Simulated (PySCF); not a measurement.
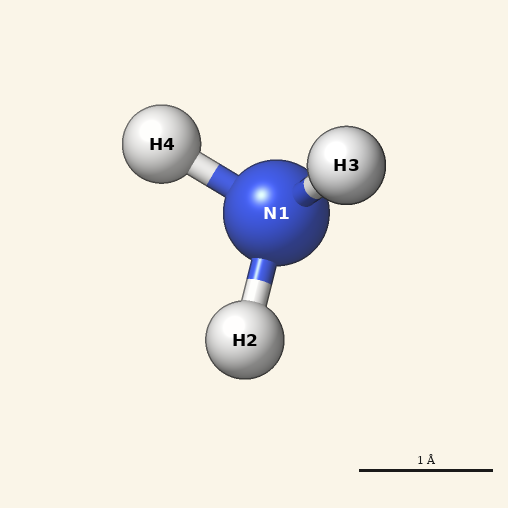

The atoms are numbered. The geometry was computed by an optimisation with PBE0-D4/def2-TZVP. No frequency run is at hand to confirm it as a minimum.

Give the bond lengths.

```csv
bond,length (Å)
N1–H2,1.013
N1–H3,1.013
N1–H4,1.013
```

The PBE0-D4/def2-TZVP relaxation behind this (4 atoms in its input) took 2.5 s of wall time on 4 threads of Arm Neoverse V2. The host was shared with other jobs, which can slow a run.
